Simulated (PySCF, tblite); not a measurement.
# C₅H₉AlF₂Ge: geometry, infrared bands and NMR shifts

What infrared bands and NMR shifts should C₅H₉AlF₂Ge (`[F][Al]([F])[C@H]1[C@@H]2[CH2][GeH2][CH2][C@@H]21`) show?

The runs use tblite 0.8.0 and PySCF 2.14.0, with density-fitted response routines of our own; the level of theory stands in each step. All values are computed, except where a source is named. Atoms count from 0, in the outputs and in this text.

## (1) The starting structure

18 atoms, charge 0, multiplicity 1; geometry from: force field or distance geometry start.

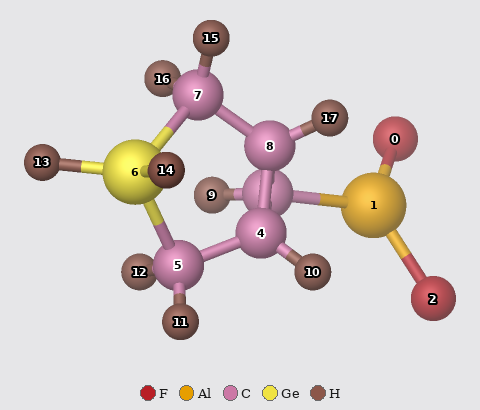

As it starts; fluorine red, aluminium amber, carbon pink, germanium yellow, hydrogen brown, atoms numbered.

## (2) Relaxing the molecule with GFN2-xTB

The job: settings as JSON, then the geometry in Å.

```
{"job": {"kind": "relax", "xc": "GFN2-xTB", "basis": "xTB"}, "charge": 0, "multiplicity": 1}
F      3.666200     2.401900    -0.291300
Al     2.946500     0.759600    -0.151600
F      4.097400    -0.631100    -0.053100
C      1.052800     0.493900    -0.665200
C      0.373300    -0.788200    -0.178300
C     -0.631500    -1.347600    -1.115300
Ge    -2.255900    -0.572400    -0.348600
C     -1.272500     1.034400     0.208400
C      0.055700     0.451200     0.459500
H      0.760200     0.838600    -1.657300
H      0.998900    -1.548200     0.335800
H     -0.662900    -2.452400    -1.108100
H     -0.525300    -0.921200    -2.132900
H     -3.327200    -0.289600    -1.397200
H     -2.751800    -1.350000     0.885700
H     -1.762200     1.496500     1.087900
H     -1.237300     1.780200    -0.625100
H      0.466900     0.650800     1.470100
```

Command:

```bash
$ OMP_NUM_THREADS=1 python probes_run.py task.json out
```

This one command runs all jobs of the session in turn.

The log of the run:

```text
step      E/eV     max force
  0    -757.73852    2.951
  1    -758.16668    1.844
  2    -758.42304    0.762
  3    -758.48719    0.941
  4    -758.53176    0.727
  5    -758.56157    0.387
  6    -758.57664    0.380
  7    -758.59277    0.324
  8    -758.60197    0.259
  9    -758.61036    0.200
 10    -758.61584    0.188
 11    -758.61998    0.150
 12    -758.62359    0.162
 13    -758.62731    0.121
 14    -758.63035    0.116
 15    -758.63233    0.095
 16    -758.63385    0.104
 17    -758.63574    0.106
 18    -758.63825    0.115
 19    -758.64089    0.110
 20    -758.64313    0.096
 21    -758.64527    0.091
 22    -758.64796    0.152
 23    -758.65147    0.207
 24    -758.65511    0.180
 25    -758.65782    0.104
 26    -758.65964    0.095
 27    -758.66152    0.114
 28    -758.66441    0.176
 29    -758.66814    0.178
 30    -758.67178    0.152
 31    -758.67497    0.129
 32    -758.67837    0.168
 33    -758.68254    0.221
 34    -758.68753    0.200
 35    -758.69257    0.173
 36    -758.69733    0.165
 37    -758.70198    0.199
 38    -758.70597    0.292
 39    -758.71294    0.196
 40    -758.72060    0.119
 41    -758.72317    0.114
 42    -758.72608    0.136
 43    -758.73007    0.183
 44    -758.73513    0.191
 45    -758.74009    0.183
 46    -758.74453    0.162
 47    -758.74893    0.137
 48    -758.75397    0.174
 49    -758.75890    0.223
 50    -758.76099    0.255
 51    -758.76626    0.155
 52    -758.77048    0.138
 53    -758.77696    0.146
 54    -758.78333    0.220
 55    -758.79044    0.272
 56    -758.79776    0.222
 57    -758.80382    0.207
 58    -758.80704    0.155
 59    -758.81006    0.191
 60    -758.81315    0.144
 61    -758.82031    0.164
 62    -758.82491    0.158
 63    -758.82992    0.299
 64    -758.83079    0.432
 65    -758.83891    0.195
 66    -758.84211    0.194
 67    -758.84736    0.153
 68    -758.85021    0.132
 69    -758.85213    0.101
 70    -758.85385    0.092
 71    -758.85579    0.081
 72    -758.85783    0.087
 73    -758.85892    0.095
 74    -758.86056    0.112
 75    -758.86260    0.130
 76    -758.86513    0.107
 77    -758.86716    0.092
 78    -758.86848    0.072
 79    -758.86943    0.074
 80    -758.87053    0.078
 81    -758.87182    0.067
 82    -758.87246    0.049
 83    -758.87272    0.044
 84    -758.87293    0.041
 85    -758.87322    0.040
 86    -758.87359    0.051
 87    -758.87401    0.051
 88    -758.87442    0.043
 89    -758.87481    0.050
 90    -758.87524    0.051
 91    -758.87573    0.044
 92    -758.87626    0.051
 93    -758.87679    0.054
 94    -758.87734    0.059
 95    -758.87805    0.064
 96    -758.87896    0.056
 97    -758.87982    0.047
 98    -758.88032    0.034
 99    -758.88058    0.033
100    -758.88077    0.029
101    -758.88094    0.035
102    -758.88113    0.035
103    -758.88136    0.041
104    -758.88164    0.047
105    -758.88195    0.037
106    -758.88214    0.025
107    -758.88224    0.025
108    -758.88234    0.020
109    -758.88246    0.028
110    -758.88264    0.034
111    -758.88283    0.034
112    -758.88297    0.022
113    -758.88304    0.018
114    -758.88310    0.015
115    -758.88317    0.021
116    -758.88325    0.023
117    -758.88334    0.020
118    -758.88343    0.017
119    -758.88353    0.021
120    -758.88365    0.026
121    -758.88375    0.026
122    -758.88383    0.022
123    -758.88391    0.023
124    -758.88399    0.021
125    -758.88409    0.025
126    -758.88419    0.028
127    -758.88425    0.020
128    -758.88428    0.014
129    -758.88431    0.008
```

Along the way: (not every step is listed)

```tsv
step	energy from step 0 (eV)	largest force (eV/Å)
0	0.0000	2.9508
1	-0.4282	1.8436
2	-0.6845	0.7616
3	-0.7487	0.9415
4	-0.7932	0.7272
5	-0.8230	0.3870
6	-0.8381	0.3804
7	-0.8542	0.3241
8	-0.8635	0.2587
19	-0.9024	0.1102
30	-0.9333	0.1524
41	-0.9846	0.1145
52	-1.0320	0.1375
63	-1.0914	0.2987
74	-1.1220	0.1119
85	-1.1347	0.0402
96	-1.1404	0.0560
107	-1.1437	0.0245
118	-1.1449	0.0172
124	-1.1455	0.0207
125	-1.1456	0.0255
126	-1.1457	0.0279
127	-1.1457	0.0205
128	-1.1458	0.0139
129	-1.1458	0.0079
```

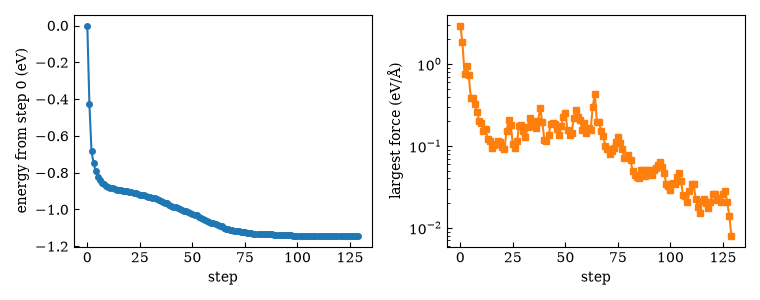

Energy and force, step by step.

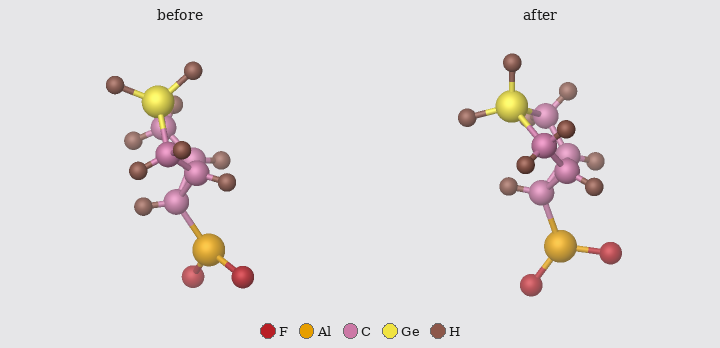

The geometry before (left) and after (right).

Close pairs (by a distance rule), those that changed most:

```tsv
bond	before (Å)	after (Å)	change (Å)
Al1–F2	1.808	1.651	-0.157
F0–Al1	1.799	1.648	-0.150
C4–C8	1.430	1.490	+0.060
C7–C8	1.472	1.509	+0.037
Ge6–H14	1.541	1.505	-0.036
C7–H16	1.119	1.090	-0.029
C5–Ge6	1.956	1.985	+0.029
C4–C5	1.483	1.510	+0.026
```

The end geometry stands in the next job.

## (3) Vibrational analysis with GFN2-xTB

The job: settings as JSON, then the geometry in Å.

```
{"job": {"kind": "ir", "xc": "GFN2-xTB", "basis": "xTB"}, "charge": 0, "multiplicity": 1}
F      3.632007     1.934775    -1.676728
Al     2.807347     1.006923    -0.592096
F      3.662088     0.463004     0.711823
C      0.918228     0.504463    -0.696957
C      0.513228    -0.862362    -0.178983
C     -0.622229    -1.558034    -0.890183
Ge    -2.117898    -0.255670    -0.802826
C     -1.265413     0.785187     0.655683
C      0.179284     0.350529     0.619187
H      0.305543     0.872472    -1.518846
H      1.300294    -1.509214     0.196456
H     -0.882969    -2.477134    -0.362321
H     -0.337431    -1.837257    -1.904734
H     -2.334047     0.526706    -2.072514
H     -3.453477    -0.852499    -0.450930
H     -1.706212     0.529654     1.620772
H     -1.353030     1.865200     0.536813
H      0.745930     0.519575     1.529967
```

The log of the run:

```text
mode    cm-1     km/mol
  1      31.0      0.12
  2      50.8      1.92
  3      76.9      3.13
  4      96.4      1.60
  5     154.7     24.11
  6     227.1      8.12
  7     249.1      9.74
  8     253.8     34.54
  9     313.5      8.99
 10     374.8     17.35
 11     423.1     46.02
 12     497.5      3.40
 13     525.9     15.58
 14     597.4      8.61
 15     600.1     95.71
 16     644.5     10.49
 17     687.1     97.60
 18     755.4    192.53
 19     782.9     34.99
 20     809.6    103.78
 21     834.6    159.55
 22     846.6      6.45
 23     854.2    240.74
 24     882.2      6.68
 25     973.7      0.76
 26     979.7      3.52
 27    1030.4     29.68
 28    1063.8      0.70
 29    1090.9      0.00
 30    1124.8     21.94
 31    1130.1      0.02
 32    1140.1     11.36
 33    1195.1      1.63
 34    1207.1      0.05
 35    1217.6      1.44
 36    1291.1      2.45
 37    1412.7     15.51
 38    1455.2      0.68
 39    1456.8      3.41
 40    1936.7    271.78
 41    2003.7    512.78
 42    2951.5     18.65
 43    2955.8      5.37
 44    2958.3     76.19
 45    2975.2      7.37
 46    2978.4     36.80
 47    2996.7     24.32
 48    3006.7     66.26
```

Which atoms move in the most intense modes:

```tsv
cm⁻¹	km/mol	atoms
600	95.7	H13 46 %, H14 32 %
687	97.6	H14 21 %, C7 20 %, C5 20 %
755	192.5	Al1 23 %, F2 13 %
810	103.8	Al1 19 %, C3 14 %
835	159.6	Al1 51 %, F0 25 %, F2 21 %
854	240.7	H13 49 %, H14 44 %
1937	271.8	H13 61 %, H14 38 %
2004	512.8	H14 61 %, H13 37 %
```

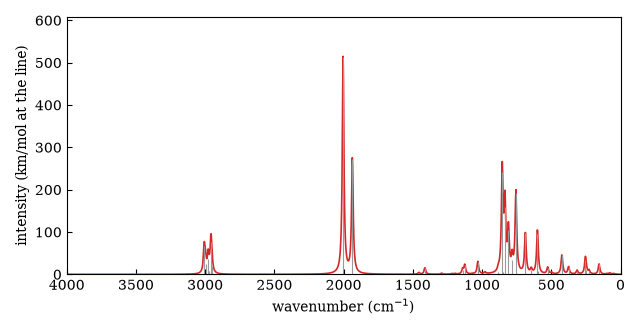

The infrared spectrum from these modes, unscaled. Lines are broadened to a width of 14 cm⁻¹ (Lorentzian).

## (4) Nuclear shieldings: PBE0/pcSseg-1

Same as in step 3 but for these lines:

```diff
@@ -1,2 +1,2 @@
-{"job": {"kind": "ir", "xc": "GFN2-xTB", "basis": "xTB"}, "charge": 0, "multiplicity": 1}
+{"job": {"kind": "nmr", "xc": "PBE0", "basis": "pcSseg-1"}, "charge": 0, "multiplicity": 1}
 F      3.632007     1.934775    -1.676728
```

With the program's defaults for keys left out, this is: GIAO PBE0/pcSseg-1 NMR shielding, non-relativistic, gas phase.

The log of the run:

```text
coarse grid: 72520 points
cycle   1  E = -2713.9489114078  dE =  3.558e-01  |g| = 1.220e+00  |ddm| = 4.053e+00
cycle   2  E = -2713.7607625818  dE =  1.881e-01  |g| = 1.624e+00  |ddm| = 1.581e+00
cycle   3  E = -2714.1279663208  dE = -3.672e-01  |g| = 1.681e-01  |ddm| = 1.020e+00
cycle   4  E = -2714.1314467992  dE = -3.480e-03  |g| = 6.521e-02  |ddm| = 1.245e-01
cycle   5  E = -2714.1319822581  dE = -5.355e-04  |g| = 8.147e-03  |ddm| = 4.603e-02
cycle   6  E = -2714.1319971364  dE = -1.488e-05  |g| = 3.577e-03  |ddm| = 1.247e-02
cycle   7  E = -2714.1319999677  dE = -2.831e-06  |g| = 5.617e-04  |ddm| = 3.842e-03
final grid: 152528 points
cycle   8  E = -2714.1317614450  dE = -1.387e-07  |g| = 6.926e-04  |ddm| = 3.108e-03
cycle   9  E = -2714.1317613730  dE =  7.200e-08  |g| = 9.241e-04  |ddm| = 1.522e-03
cycle  10  E = -2714.1317615438  dE = -1.708e-07  |g| = 5.589e-05  |ddm| = 8.701e-04
cycle  11  E = -2714.1317615446  dE = -7.367e-10  |g| = 2.289e-05  |ddm| = 8.484e-05
converged SCF energy = -2714.1317615446

GIAO shielding tensors (ppm)
atom      isotropic    diamagn.    paramagn.     s11        s22        s33       span
  0 F      335.067     469.475    -134.408    249.894    314.877    440.431    190.537
  1 Al     458.253     793.583    -335.330    397.226    429.863    547.670    150.444
  2 F      347.671     470.500    -122.829    262.410    340.506    440.097    177.687
  3 C      184.026     255.752     -71.726    151.948    177.108    223.021     71.074
  4 C      162.669     250.455     -87.786    124.406    154.673    208.927     84.520
  5 C      171.166     246.887     -75.722    149.450    166.559    197.487     48.037
  6 Ge    1452.299    2755.229   -1302.931   1308.086   1455.265   1593.545    285.460
  7 C      171.329     246.219     -74.889    149.827    166.627    197.533     47.706
  8 C      162.507     248.745     -86.238    124.313    154.125    209.084     84.770
  9 H       33.196      32.689       0.507     24.163     34.751     40.673     16.509
 10 H       30.109      32.452      -2.342     21.687     28.181     40.459     18.771
 11 H       30.193      29.684       0.509     23.753     27.186     39.639     15.887
 12 H       30.175      29.059       1.116     24.599     27.560     38.366     13.767
 13 H       27.700      29.190      -1.489     20.721     22.439     39.941     19.220
 14 H       27.573      28.564      -0.991     20.849     21.365     40.504     19.655
 15 H       30.199      29.721       0.478     23.753     27.195     39.649     15.896
 16 H       30.191      29.303       0.888     24.615     27.606     38.352     13.736
 17 H       30.110      32.397      -2.287     21.691     28.194     40.445     18.754
```

It took 3.9 min on 1 thread of Intel Xeon at 2.50GHz, shared host; peak memory 1.1 GiB.

Shifts follow as δ = σ(reference) − σ, with reference shieldings (ppm) from runs at the same level and on the same kind of geometry: 1H TMS 31.72, 13C TMS 186.9, 19F CFCl3 170.9, 73Ge GeMe4 1331, 27Al AlH4- 490.0. The references are single molecules in the gas phase, so shifts against H2O, NH3, PH3, H3PO4 or CFCl3 are not on the usual liquid scales and can be off by tens of ppm. Shifts against hydride references such as AlH4− lie on their own scale. Atoms listed in one row are averaged.

```tsv
atoms	environment	σ (ppm)	δ (ppm)
C4, C8	three-membered-ring carbon	162.6	24.3
C5, C7	sp3 CH2 bonded to Ge	171.2	15.7
C3	three-membered-ring carbon	184.0	2.9
H14	hydrogen on a germanium bonded to 2 C, in a 5-membered ring	27.57	4.14
H13	hydrogen on a germanium bonded to 2 C, in a 5-membered ring	27.70	4.02
H10, H17	hydrogen on a three-membered-ring carbon	30.11	1.61
H12, H16	hydrogen on an sp3 CH2 bonded to Ge	30.18	1.53
H11, H15	hydrogen on an sp3 CH2 bonded to Ge	30.20	1.52
H9	hydrogen on a three-membered-ring carbon	33.20	-1.48
F0, F2	fluorine bonded to Al	341.4	-170.4
Al1	aluminium bonded to C, 2 F	458.3	31.7
Ge6	germanium bonded to 2 C, 2 H, in a 5-membered ring	1452	-121
```

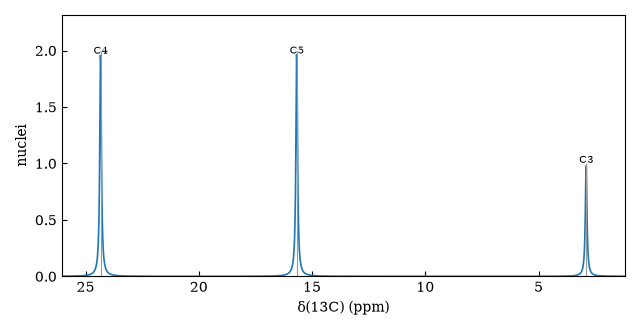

13C lines at the computed shifts, without couplings. Lines are broadened to a width of 0.09 ppm (Lorentzian).

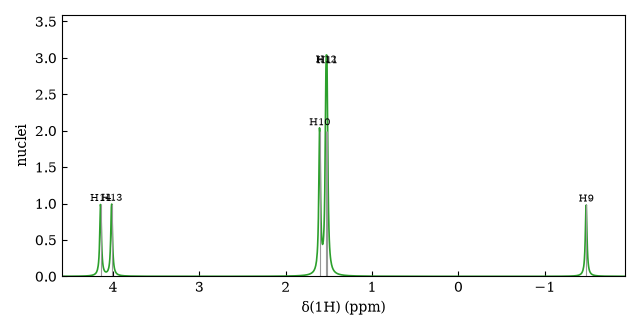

1H lines at the computed shifts, without couplings. Lines are broadened to a width of 0.02 ppm (Lorentzian).

Charges from the same density, by scheme (e):

```tsv
atoms	Mulliken	IAO	Hirshfeld	ESP fit
F0, F2	-0.52	-0.57	-0.31	-0.52
Al1	1.36	1.43	0.72	1.38
C3	-0.53	-0.53	-0.19	-0.79
C4, C8	-0.19	-0.11	-0.04	0.09
C5, C7	-0.35	-0.50	-0.15	-0.33
Ge6	0.32	0.60	0.34	0.36
```

IAO charges:

F0 -0.56; Al1 1.43; F2 -0.57; C3 -0.53; C4 -0.11; C5 -0.50; Ge6 0.60; C7 -0.50; C8 -0.11; H9 0.15; H10 0.14; H11 0.15; H12 0.15; H13 -0.10; H14 -0.08; H15 0.15; H16 0.15; H17 0.14

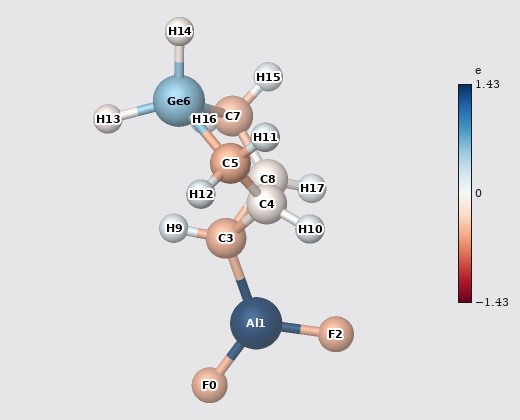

IAO charges, as colours on the atoms.

Mayer bond orders: F0–Al1 0.86, Al1–F2 0.83, Al1–C3 0.87, C3–C4 0.88, C4–C5 1.02, C5–Ge6 0.95, Ge6–C7 0.95, C7–C8 1.02, C8–C3 0.88, C8–C4 0.92.

Ring of atoms C3, C4, C8: NICS(0) -46.6, NICS(1) -10.0, NICS(1)zz -28.1 ppm (means of both faces).

In rings of three or four atoms NICS is ruled by the nearby σ bonds, so it says little on aromaticity.

Ring of atoms C4, C5, Ge6, C7, C8: NICS(0) -9.7, NICS(1) -6.2, NICS(1)zz -5.0 ppm (means of both faces; NICS(1) differs between them: -9.3 and -3.2).

The fields below are evaluated on a grid from the run's orbitals.

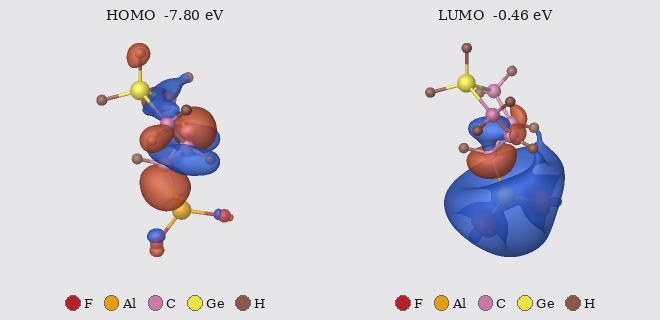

PBE0/pcSseg-1 orbitals near the gap, drawn at the value that encloses 70 % of each; the two colours are the two signs.

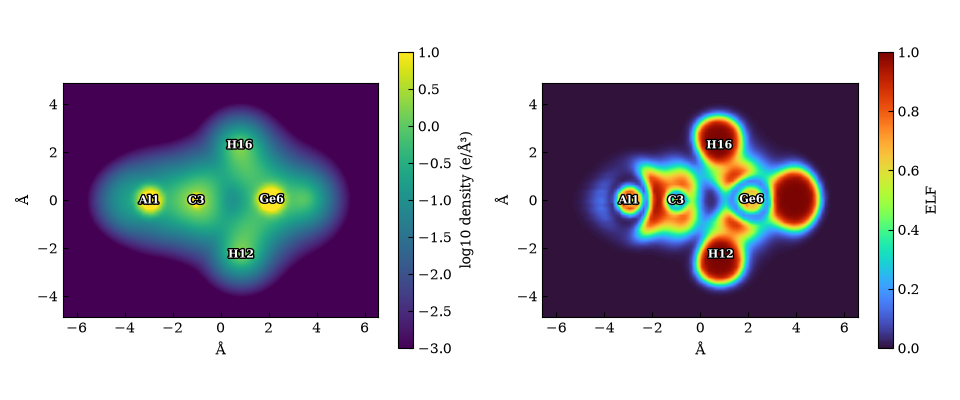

Density (left) and ELF (right) in a plane through or near 5 of the atoms.

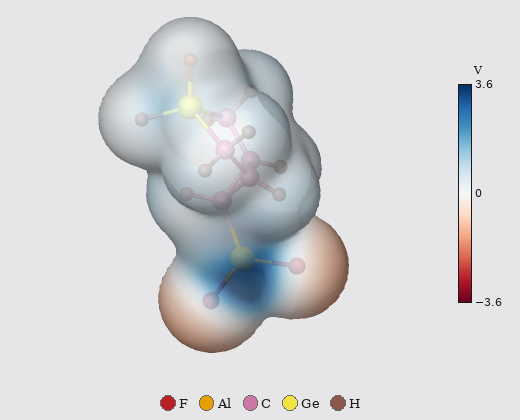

Electrostatic potential on the surface of density 0.002 e/bohr³; red is low, blue high. It runs from -1.33 V near F0 to 3.60 V near Al1.

## (5) Results

| quantity | value |
| --- | --- |
| strongest single infrared mode (GFN2-xTB) | 2004 cm⁻¹, 513 km/mol |
| zero-point energy (GFN2-xTB) | 77.3 kcal/mol |
| 13C shifts against TMS (PBE0/pcSseg-1, means over atoms taken as alike) | 24.3, 15.7, 2.9 ppm |
| 1H shifts against TMS (PBE0/pcSseg-1, means over atoms taken as alike) | 4.14, 4.02, 1.61, 1.53, 1.52, -1.48 ppm |
| 19F shifts against CFCl3 (PBE0/pcSseg-1, means over atoms taken as alike) | -170.4 ppm |
| 27Al shifts against AlH4- (PBE0/pcSseg-1) | 31.7 ppm |
| 73Ge shifts against GeMe4 (PBE0/pcSseg-1) | -121 ppm |
| surface potential, least and greatest | -1.33 V and 3.60 V |

**Reading.** Relaxing lowered the energy by 1.146 eV in 129 steps; the close pair that moved most is Al1–F2, from 1.808 to 1.651 Å. All 48 modes are real, so the xTB geometry is a minimum. The strongest single mode, at 2004 cm⁻¹, moves mainly H14 and H13. GFN2-xTB is a fitted tight-binding method: band positions and strengths are rough. Its intensities can rank the bands wrongly. At PBE0/pcSseg-1: Shielding is most anisotropic at Ge6 (span 285 ppm, paramagnetic term -1303 ppm). At PBE0/pcSseg-1, counted by nearest atom on the grid, the HOMO lies on C3, C4, C8 about 18 % each; Al1 7 %, the LUMO on Al1 34 %; F0, F2 about 19 % each. Spin-orbit coupling is left out, which matters for shieldings and couplings at and beside the heavy atoms.
